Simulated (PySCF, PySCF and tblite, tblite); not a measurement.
# C₅H₇F₃S: telling isomers apart by computed NMR, part 2 of 3

PySCF and tblite. Atoms count from 0. Earlier steps stand in the parts before.

## Step 6: GFN2-xTB relaxation, isomer B, conformer 1

The job: settings as JSON, then the geometry in Å.

```
{"job": {"xc": "GFN2-xTB", "basis": "xTB", "kind": "relax"}, "charge": 0, "multiplicity": 1}
F     -2.137300    -1.554300    -0.450600
C     -1.797700    -0.432300     0.217300
F     -2.776200     0.462300     0.074300
F     -1.726900    -0.746700     1.528200
C     -0.483500     0.109000    -0.279500
C      0.668400    -0.873400    -0.115100
C      1.938800    -0.117800    -0.495700
S      1.699600     1.563400     0.152400
C     -0.080000     1.365000     0.470100
H     -0.603000     0.343600    -1.349600
H      0.734800    -1.221300     0.925600
H      0.542300    -1.763800    -0.739500
H      2.049500    -0.068800    -1.569000
H      2.836500    -0.581600    -0.065600
H     -0.638700     2.256000     0.123600
H     -0.234000     1.269800     1.561600
```

The program printed:

```text
step      E/eV     max force
  0    -863.68826    0.742
  1    -863.72098    0.287
  2    -863.73027    0.232
  3    -863.73475    0.221
  4    -863.73768    0.124
  5    -863.73948    0.118
  6    -863.74103    0.096
  7    -863.74213    0.088
  8    -863.74281    0.055
  9    -863.74314    0.044
 10    -863.74333    0.039
 11    -863.74333    0.039
 12    -863.74340    0.035
 13    -863.74352    0.022
 14    -863.74356    0.016
 15    -863.74362    0.015
 16    -863.74366    0.016
 17    -863.74370    0.017
 18    -863.74372    0.011
 19    -863.74373    0.009
 20    -863.74374    0.009
 21    -863.74376    0.010
 22    -863.74377    0.009
 23    -863.74378    0.007
 24    -863.74378    0.008
 25    -863.74379    0.007
 26    -863.74379    0.006
 27    -863.74380    0.006
 28    -863.74380    0.006
 29    -863.74380    0.005
 30    -863.74381    0.006
 31    -863.74381    0.005
 32    -863.74381    0.003
```

The energy fell by 0.056 eV, and the atoms moved 0.03 Å (root mean square).

**GFN2-xTB relaxation, isomer B, conformer 2**

The job: settings as JSON, then the geometry in Å.

```
{"job": {"xc": "GFN2-xTB", "basis": "xTB", "kind": "relax"}, "charge": 0, "multiplicity": 1}
F     -2.086600    -1.305600     0.673300
C     -1.588700    -0.056000     0.502400
F     -2.599000     0.745900     0.165300
F     -1.127600     0.356700     1.701600
C     -0.516000    -0.068100    -0.558900
C      0.652800    -1.000100    -0.262300
C      1.567700    -0.306400     0.739300
S      1.574200     1.434000     0.241800
C      0.077700     1.317100    -0.787900
H     -1.007400    -0.400600    -1.486300
H      0.319500    -1.972600     0.117600
H      1.212500    -1.200900    -1.182900
H      2.574400    -0.720600     0.732200
H      1.185200    -0.392900     1.760200
H      0.378400     1.447600    -1.830900
H     -0.624500     2.131400    -0.535700
```

The program printed:

```text
step      E/eV     max force
  0    -863.63328    1.042
  1    -863.66851    0.304
  2    -863.67980    0.207
  3    -863.68503    0.172
  4    -863.68754    0.097
  5    -863.68899    0.102
  6    -863.69013    0.085
  7    -863.69092    0.059
  8    -863.69131    0.041
  9    -863.69146    0.030
 10    -863.69146    0.030
 11    -863.69152    0.028
 12    -863.69168    0.022
 13    -863.69174    0.023
 14    -863.69189    0.026
 15    -863.69199    0.030
 16    -863.69211    0.030
 17    -863.69224    0.031
 18    -863.69243    0.036
 19    -863.69263    0.031
 20    -863.69280    0.028
 21    -863.69292    0.025
 22    -863.69302    0.022
 23    -863.69314    0.025
 24    -863.69326    0.024
 25    -863.69338    0.026
 26    -863.69350    0.033
 27    -863.69365    0.035
 28    -863.69382    0.029
 29    -863.69396    0.031
 30    -863.69408    0.025
 31    -863.69418    0.022
 32    -863.69429    0.026
 33    -863.69444    0.028
 34    -863.69461    0.037
 35    -863.69479    0.038
 36    -863.69497    0.035
 37    -863.69513    0.031
 38    -863.69526    0.023
 39    -863.69537    0.023
 40    -863.69545    0.021
 41    -863.69551    0.017
 42    -863.69557    0.013
 43    -863.69560    0.011
 44    -863.69563    0.012
 45    -863.69565    0.011
 46    -863.69567    0.011
 47    -863.69570    0.013
 48    -863.69573    0.014
 49    -863.69576    0.013
 50    -863.69579    0.016
 51    -863.69582    0.016
 52    -863.69585    0.013
 53    -863.69587    0.012
 54    -863.69589    0.012
 55    -863.69590    0.012
 56    -863.69592    0.007
 57    -863.69592    0.006
 58    -863.69593    0.006
 59    -863.69593    0.005
 60    -863.69594    0.006
 61    -863.69594    0.005
 62    -863.69594    0.005
 63    -863.69595    0.007
 64    -863.69596    0.010
 65    -863.69597    0.010
 66    -863.69598    0.007
 67    -863.69598    0.005
 68    -863.69599    0.005
 69    -863.69599    0.006
 70    -863.69599    0.004
 71    -863.69600    0.005
 72    -863.69600    0.005
 73    -863.69600    0.006
 74    -863.69601    0.007
 75    -863.69601    0.005
 76    -863.69602    0.006
 77    -863.69603    0.007
 78    -863.69604    0.014
 79    -863.69606    0.018
 80    -863.69608    0.017
 81    -863.69610    0.010
 82    -863.69612    0.008
 83    -863.69613    0.006
 84    -863.69613    0.006
 85    -863.69614    0.005
 86    -863.69614    0.004
 87    -863.69614    0.003
```

Relaxing gained 0.063 eV and moved the atoms by 0.10 Å on average (rms).

## Step 7: Shieldings, isomer B, conformer 1: CAM-B3LYP/pcSseg-1

The job: settings as JSON, then the geometry in Å.

```
{"job": {"xc": "CAM-B3LYP", "basis": "pcSseg-1", "kind": "nmr", "pop": false}, "charge": 0, "multiplicity": 1}
F     -2.161182    -1.550314    -0.436405
C     -1.792776    -0.440381     0.221859
F     -2.798926     0.436054     0.083936
F     -1.745421    -0.766474     1.520969
C     -0.476082     0.113175    -0.294079
C      0.671079    -0.883063    -0.114956
C      1.931698    -0.125313    -0.491589
S      1.722593     1.575462     0.161240
C     -0.069159     1.369737     0.465838
H     -0.616706     0.339087    -1.356417
H      0.716126    -1.194511     0.930927
H      0.539356    -1.767417    -0.739007
H      2.052498    -0.053954    -1.572521
H      2.830044    -0.553352    -0.054218
H     -0.588939     2.261944     0.123683
H     -0.221800     1.248263     1.539330
```

The program printed:

```text
coarse grid: 14656 points
cycle   1  E = -892.0192038037  dE =  1.583e+00  |g| = 9.575e-01  |ddm| = 3.583e+00
cycle   2  E = -891.9612503986  dE =  5.795e-02  |g| = 1.230e+00  |ddm| = 1.186e+00
cycle   3  E = -892.1834672984  dE = -2.222e-01  |g| = 5.569e-02  |ddm| = 6.139e-01
cycle   4  E = -892.1840066664  dE = -5.394e-04  |g| = 2.885e-02  |ddm| = 7.439e-02
cycle   5  E = -892.1841672538  dE = -1.606e-04  |g| = 5.529e-03  |ddm| = 2.652e-02
cycle   6  E = -892.1841745930  dE = -7.339e-06  |g| = 1.653e-03  |ddm| = 6.941e-03
final grid: 140208 points
cycle   7  E = -892.2661258565  dE = -3.889e-05  |g| = 6.269e-03  |ddm| = 1.811e-02
cycle   8  E = -892.2661236459  dE =  2.211e-06  |g| = 7.423e-03  |ddm| = 9.150e-03
cycle   9  E = -892.2661334267  dE = -9.781e-06  |g| = 3.621e-04  |ddm| = 5.041e-03
cycle  10  E = -892.2661334459  dE = -1.918e-08  |g| = 1.981e-04  |ddm| = 4.439e-04
cycle  11  E = -892.2661334535  dE = -7.538e-09  |g| = 4.565e-05  |ddm| = 1.713e-04
cycle  12  E = -892.2661334539  dE = -4.288e-10  |g| = 9.606e-06  |ddm| = 6.313e-05
converged SCF energy = -892.2661334539

GIAO shielding tensors (ppm)
atom      isotropic    diamagn.    paramagn.     s11        s22        s33       span
  0 F      255.144     474.025    -218.882    164.628    257.210    343.593    178.965
  1 C       46.873     242.080    -195.207     40.620     45.460     54.540     13.920
  2 F      254.612     473.075    -218.463    164.546    257.196    342.095    177.549
  3 F      274.505     475.365    -200.860    188.233    286.872    348.409    160.176
  4 C      131.624     251.191    -119.566    103.397    132.589    158.886     55.489
  5 C      150.755     247.362     -96.607    123.038    161.562    167.665     44.627
  6 C      150.127     248.259     -98.132    115.004    164.448    170.928     55.924
  7 S      503.319    1054.694    -551.374    251.970    467.590    790.398    538.428
  8 C      150.566     247.943     -97.378    115.756    163.605    172.335     56.579
  9 H       29.317      31.918      -2.602     26.119     27.980     33.851      7.732
 10 H       29.972      31.071      -1.099     24.979     29.716     35.221     10.242
 11 H       29.603      30.435      -0.832     23.837     28.636     36.336     12.499
 12 H       28.827      29.740      -0.913     23.094     26.695     36.692     13.598
 13 H       28.948      28.707       0.241     23.581     26.299     36.963     13.381
 14 H       28.902      29.552      -0.650     22.789     27.865     36.051     13.262
 15 H       28.828      30.345      -1.517     22.843     28.678     34.963     12.120
```

Wall time 63 s (1 thread of Arm Neoverse N1, shared host); peak memory 1 GiB.

Key values: HOMO -7.91 eV, LUMO 1.83 eV; dipole 1.56 D.

## Step 8: Shieldings, isomer B, conformer 2: CAM-B3LYP/pcSseg-1

The job: settings as JSON, then the geometry in Å.

```
{"job": {"xc": "CAM-B3LYP", "basis": "pcSseg-1", "kind": "nmr", "pop": false}, "charge": 0, "multiplicity": 1}
F     -2.061239    -1.316755     0.681888
C     -1.579578    -0.080211     0.472339
F     -2.628300     0.674619     0.102879
F     -1.187520     0.380018     1.664746
C     -0.491763    -0.072754    -0.596267
C      0.653494    -1.029279    -0.246211
C      1.568436    -0.309885     0.729625
S      1.710820     1.392725     0.091745
C      0.089332     1.332936    -0.762873
H     -0.994181    -0.393081    -1.514661
H      0.278061    -1.962686     0.175367
H      1.202794    -1.256104    -1.161391
H      2.565824    -0.741442     0.762514
H      1.155940    -0.271875     1.737208
H      0.269229     1.564539    -1.811236
H     -0.558947     2.098179    -0.337083
```

The program printed:

```text
coarse grid: 14656 points
cycle   1  E = -892.0184655366  dE =  1.574e+00  |g| = 9.549e-01  |ddm| = 3.548e+00
cycle   2  E = -891.9619752239  dE =  5.649e-02  |g| = 1.224e+00  |ddm| = 1.170e+00
cycle   3  E = -892.1814994256  dE = -2.195e-01  |g| = 5.635e-02  |ddm| = 5.990e-01
cycle   4  E = -892.1820599886  dE = -5.606e-04  |g| = 2.823e-02  |ddm| = 7.457e-02
cycle   5  E = -892.1822136218  dE = -1.536e-04  |g| = 5.537e-03  |ddm| = 2.684e-02
cycle   6  E = -892.1822210010  dE = -7.379e-06  |g| = 1.866e-03  |ddm| = 7.623e-03
final grid: 140208 points
cycle   7  E = -892.2647725440  dE = -3.691e-05  |g| = 6.366e-03  |ddm| = 1.741e-02
cycle   8  E = -892.2647699601  dE =  2.584e-06  |g| = 7.617e-03  |ddm| = 9.643e-03
cycle   9  E = -892.2647806541  dE = -1.069e-05  |g| = 3.664e-04  |ddm| = 5.248e-03
cycle  10  E = -892.2647806729  dE = -1.879e-08  |g| = 2.139e-04  |ddm| = 4.269e-04
cycle  11  E = -892.2647806815  dE = -8.592e-09  |g| = 4.206e-05  |ddm| = 1.704e-04
cycle  12  E = -892.2647806818  dE = -3.479e-10  |g| = 9.930e-06  |ddm| = 5.936e-05
converged SCF energy = -892.2647806818

GIAO shielding tensors (ppm)
atom      isotropic    diamagn.    paramagn.     s11        s22        s33       span
  0 F      261.099     474.322    -213.223    171.392    262.862    349.041    177.649
  1 C       45.783     242.178    -196.395     40.020     42.478     54.851     14.831
  2 F      252.963     473.383    -220.420    164.411    245.173    349.305    184.894
  3 F      268.292     476.451    -208.160    187.468    268.983    348.425    160.957
  4 C      133.779     250.867    -117.088    111.988    138.250    151.099     39.111
  5 C      149.478     246.413     -96.934    120.596    160.662    167.177     46.581
  6 C      149.084     248.680     -99.596    114.946    162.027    170.280     55.334
  7 S      494.391    1054.666    -560.275    244.589    470.749    767.836    523.246
  8 C      151.181     247.717     -96.537    111.939    166.505    175.099     63.160
  9 H       28.941      31.107      -2.166     25.559     26.839     34.426      8.867
 10 H       29.396      30.236      -0.840     24.128     28.044     36.016     11.887
 11 H       29.926      30.288      -0.361     24.780     27.335     37.663     12.882
 12 H       29.143      28.893       0.250     23.665     26.218     37.546     13.881
 13 H       28.611      30.320      -1.709     25.210     25.601     35.023      9.813
 14 H       28.747      29.609      -0.862     22.229     27.000     37.012     14.784
 15 H       28.620      29.624      -1.004     23.311     27.654     34.895     11.584
```

Run time: 65 s. Hardware: 1 thread of Arm Neoverse N1, shared host; peak memory 1 GiB.

This run: HOMO -7.82 eV, LUMO 1.79 eV; dipole 2.20 D.

## Step 9: The ensemble, isomer B: properties at CAM-B3LYP/pcSseg-1

The job: settings as JSON, then the geometry in Å.

```
{"job": {"study": "conf", "smiles": "FC(F)(F)[C@@H]1CCSC1", "search": {"seed": 5563, "n_embed": 60, "ff_keep": 14, "window": 2.5, "nmax": 6, "temps": [250, 298.15, 350], "t_ref": 298.15, "order": 0.0005}, "level": {"nmr": {"xc": "CAM-B3LYP", "basis": "pcSseg-1"}}, "kind": "conf"}, "charge": 0, "multiplicity": 1}
F     -2.161182    -1.550314    -0.436405
C     -1.792776    -0.440381     0.221859
F     -2.798926     0.436054     0.083936
F     -1.745421    -0.766474     1.520969
C     -0.476082     0.113175    -0.294079
C      0.671079    -0.883063    -0.114956
C      1.931698    -0.125313    -0.491589
S      1.722593     1.575462     0.161240
C     -0.069159     1.369737     0.465838
H     -0.616706     0.339087    -1.356417
H      0.716126    -1.194511     0.930927
H      0.539356    -1.767417    -0.739007
H      2.052498    -0.053954    -1.572521
H      2.830044    -0.553352    -0.054218
H     -0.588939     2.261944     0.123683
H     -0.221800     1.248263     1.539330
```

The program printed:

```text
conformer  sym    E(xTB)   E(DFT)   G(298.15 K)  weight  dipole/D
    1     C1      0.000    0.000    0.000   0.7792    1.565
    2     C1      1.099    0.598    0.747   0.2208    2.196

mean shielding (ppm) by class
class atoms           250 K   298.15 K      350 K
  0 F  0,2,3          261.3     261.28    261.263
  1 C  1             46.666     46.632     46.604
  2 C  4            132.033      132.1    132.156
  3 C  5            150.513    150.473     150.44
  4 C  6            149.929    149.897     149.87
  5 S  7            501.627    501.348    501.117
  6 C  8            150.682    150.701    150.717
  7 H  9             29.246     29.234     29.224
  8 H  10            29.863     29.845      29.83
  9 H  11            29.664     29.674     29.683
 10 H  12            28.887     28.897     28.905
 11 H  13            28.884     28.873     28.865
 12 H  14            28.873     28.868     28.864
 13 H  15            28.789     28.782     28.777
```

The search (ETKDG and KDG, MMFF94s, GFN2-xTB) embedded 60 structures, kept 2 distinct ones after the force field and 2 after xTB; 2 were carried on (window 2.5 kcal/mol at the search's own energies). Energies: CAM-B3LYP/pcSseg-1 with D3(BJ).

The conformers at 298 K:

```tsv
no.	group	mirror pair	ΔE xTB	ΔE DFT	ΔG	weight (%)	μ (D)	A, B, C (GHz)
1	C1	no	0.00	0.00	0.00	77.9	1.56	2.85, 0.86, 0.76
2	C1	no	1.10	0.60	0.75	22.1	2.20	2.56, 1.01, 0.92
```

Energies in kcal/mol. ΔG holds xTB vibrations and rotation, symmetry numbers and mirror pairs.

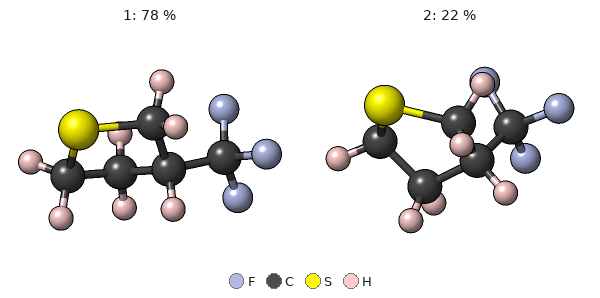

Conformers, most populated first.

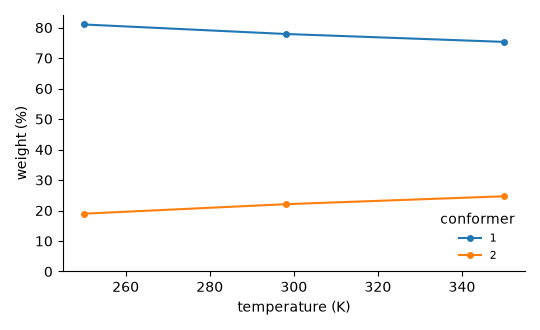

Weights against temperature.

Other ways of weighting, at the same temperature:

```tsv
scheme	1	2	mean μ (D)
DFT free energy	78	22	1.70
DFT energy, symmetry counted	73	27	1.73
DFT energy alone	73	27	1.73
xTB energy, symmetry counted	86	14	1.65
xTB free energy	89	11	1.63
lowest conformer only	100	0	1.56
equal weights	50	50	1.88
```

Shifts against references run at the same level (¹³C TMS 185.1, ¹⁹F CFCl3 183.2, ¹H TMS 31.78 ppm of shielding), by class of atoms, at 298 K:

```tsv
atoms	environment	no. 1	no. 2	average
C1	CF3 carbon	138.2	139.3	138.5
C4	sp3 CH in a ring	53.5	51.3	53.0
C6	sp3 CH2 bonded to S	35.0	36.0	35.2
C5	sp3 CH2 in a ring	34.3	35.6	34.6
C8	sp3 CH2 bonded to S	34.5	33.9	34.4
H15	hydrogen on an sp3 CH2 bonded to S	2.95	3.16	3.00
H14	hydrogen on an sp3 CH2 bonded to S	2.88	3.03	2.91
H13	hydrogen on an sp3 CH2 bonded to S	2.83	3.17	2.90
H12	hydrogen on an sp3 CH2 bonded to S	2.95	2.63	2.88
H9	hydrogen on an sp3 CH in a ring	2.46	2.84	2.54
H11	hydrogen on an sp3 CH2 in a ring	2.17	1.85	2.10
H10	hydrogen on an sp3 CH2 in a ring	1.81	2.38	1.93
F0, F2, F3	fluorine of a CF3 group	-78.2	-77.6	-78.1
S7	sulfide sulfur	503 (σ)	494 (σ)	501 (σ)
```

Effective distances for nuclear Overhauser effects, ⟨r⁻⁶⟩^(−1/6) over all pairs of two classes (Å): H10···H11 1.77; H12···H13 1.78; H14···H15 1.78; H9···H14 2.41; H10···H13 2.43; H11···H12 2.43; H9···H11 2.46; H11···H13 2.74.

## Step 10: Shieldings, isomer A, conformer 1: OPBE/cc-pVDZ

The job: settings as JSON, then the geometry in Å.

```
{"job": {"xc": "OPBE", "basis": "cc-pVDZ", "kind": "nmr", "pop": false}, "charge": 0, "multiplicity": 1}
F      2.396392     0.949832    -1.117488
C      1.932070     0.269990    -0.054630
F      2.951424    -0.442532     0.432259
F      1.597540     1.176836     0.871048
C      0.766511    -0.620406    -0.457911
C     -0.403735     0.203919    -0.996780
C     -1.271062     0.597545     0.199646
C     -1.411014    -0.637919     1.081080
S      0.163016    -1.548034     0.984984
H      1.149264    -1.317436    -1.207588
H     -0.040838     1.084690    -1.531325
H     -0.982994    -0.408965    -1.692610
H     -2.249940     0.952392    -0.131630
H     -0.783985     1.400160     0.759189
H     -1.599288    -0.369397     2.120877
H     -2.220960    -1.281731     0.729467
```

The program printed:

```text
coarse grid: 14656 points
cycle   1  E = -892.0936230434  dE =  1.183e+00  |g| = 9.236e-01  |ddm| = 7.418e+00
cycle   2  E = -891.7746911507  dE =  3.189e-01  |g| = 1.660e+00  |ddm| = 3.431e+00
cycle   3  E = -892.2451221157  dE = -4.704e-01  |g| = 1.208e-01  |ddm| = 2.202e+00
cycle   4  E = -892.2479363527  dE = -2.814e-03  |g| = 6.578e-02  |ddm| = 3.144e-01
cycle   5  E = -892.2489738421  dE = -1.037e-03  |g| = 1.769e-02  |ddm| = 1.155e-01
cycle   6  E = -892.2490555468  dE = -8.170e-05  |g| = 3.801e-03  |ddm| = 3.721e-02
cycle   7  E = -892.2490592573  dE = -3.711e-06  |g| = 1.028e-03  |ddm| = 8.103e-03
final grid: 140208 points
cycle   8  E = -892.2608292977  dE = -8.993e-05  |g| = 2.289e-02  |ddm| = 1.407e-01
cycle   9  E = -892.2606277069  dE =  2.016e-04  |g| = 3.585e-02  |ddm| = 9.992e-02
cycle  10  E = -892.2609480065  dE = -3.203e-04  |g| = 4.081e-03  |ddm| = 6.396e-02
cycle  11  E = -892.2609520387  dE = -4.032e-06  |g| = 7.640e-04  |ddm| = 6.850e-03
cycle  12  E = -892.2609521467  dE = -1.081e-07  |g| = 2.022e-04  |ddm| = 1.285e-03
cycle  13  E = -892.2609521537  dE = -6.947e-09  |g| = 5.018e-05  |ddm| = 3.240e-04
cycle  14  E = -892.2609521543  dE = -5.600e-10  |g| = 1.494e-05  |ddm| = 1.104e-04
converged SCF energy = -892.2609521543

GIAO shielding tensors (ppm)
atom      isotropic    diamagn.    paramagn.     s11        s22        s33       span
  0 F      271.215     471.859    -200.644    195.564    273.326    344.756    149.192
  1 C       66.153     250.767    -184.614     63.389     66.540     68.530      5.141
  2 F      265.305     469.458    -204.152    197.762    260.425    337.728    139.966
  3 F      277.716     475.454    -197.738    217.720    274.812    340.616    122.895
  4 C      140.756     250.344    -109.588    110.459    149.020    162.790     52.331
  5 C      162.365     246.674     -84.309    133.307    175.555    178.232     44.925
  6 C      164.426     246.040     -81.614    135.052    177.356    180.870     45.818
  7 C      159.297     246.585     -87.288    121.119    172.231    184.541     63.422
  8 S      549.004    1057.689    -508.685    316.331    543.772    786.909    470.579
  9 H       28.148      31.494      -3.346     24.336     26.317     33.790      9.455
 10 H       29.221      31.465      -2.244     24.114     28.289     35.260     11.146
 11 H       29.788      31.127      -1.340     24.644     27.359     37.360     12.715
 12 H       29.612      29.610       0.002     24.509     26.869     37.457     12.949
 13 H       29.376      31.561      -2.185     25.110     27.978     35.040      9.931
 14 H       28.684      29.646      -0.962     23.644     26.019     36.388     12.744
 15 H       28.728      29.960      -1.232     22.615     26.483     37.086     14.471
```

Run time: 56 s. Hardware: 1 thread of Arm Neoverse N1, shared host; peak memory 0.7 GiB.

Key values: HOMO -5.31 eV, LUMO 0.02 eV; dipole 2.75 D.

## Step 11: Single-point energy, isomer A, conformer 1: r2SCAN/def2-SVP

The job, as its differences from that of step 10:

```diff
@@ -1,2 +1,2 @@
-{"job": {"xc": "OPBE", "basis": "cc-pVDZ", "kind": "nmr", "pop": false}, "charge": 0, "multiplicity": 1}
+{"job": {"xc": "r2SCAN", "basis": "def2-SVP", "kind": "sp"}, "charge": 0, "multiplicity": 1}
 F      2.396392     0.949832    -1.117488
```

The program printed:

```text
coarse grid: 65424 points
cycle   1  E = -891.5831538007  dE =  1.080e+00  |g| = 8.888e-01  |ddm| = 4.325e+00
cycle   2  E = -891.3541677790  dE =  2.290e-01  |g| = 1.477e+00  |ddm| = 1.880e+00
cycle   3  E = -891.7225895681  dE = -3.684e-01  |g| = 9.489e-02  |ddm| = 1.185e+00
cycle   4  E = -891.7241972007  dE = -1.608e-03  |g| = 5.433e-02  |ddm| = 1.816e-01
cycle   5  E = -891.7249294602  dE = -7.323e-04  |g| = 1.208e-02  |ddm| = 8.164e-02
cycle   6  E = -891.7249689377  dE = -3.948e-05  |g| = 2.626e-03  |ddm| = 2.917e-02
cycle   7  E = -891.7249707842  dE = -1.846e-06  |g| = 6.547e-04  |ddm| = 5.341e-03
final grid: 140208 points
cycle   8  E = -891.7253979711  dE = -1.082e-06  |g| = 1.403e-03  |ddm| = 6.949e-03
cycle   9  E = -891.7253971525  dE =  8.185e-07  |g| = 2.363e-03  |ddm| = 4.507e-03
cycle  10  E = -891.7253984253  dE = -1.273e-06  |g| = 1.653e-04  |ddm| = 3.026e-03
cycle  11  E = -891.7253984305  dE = -5.219e-09  |g| = 4.281e-05  |ddm| = 2.862e-04
cycle  12  E = -891.7253984308  dE = -3.201e-10  |g| = 1.615e-05  |ddm| = 5.282e-05
converged SCF energy = -891.7253984308
```

Run time: 42 s. Hardware: 1 thread of Arm Neoverse N1, shared host; peak memory 0.51 GiB.

Key values: HOMO -5.62 eV, LUMO 0.18 eV; dipole 2.99 D.

[end of part 2 of 3]
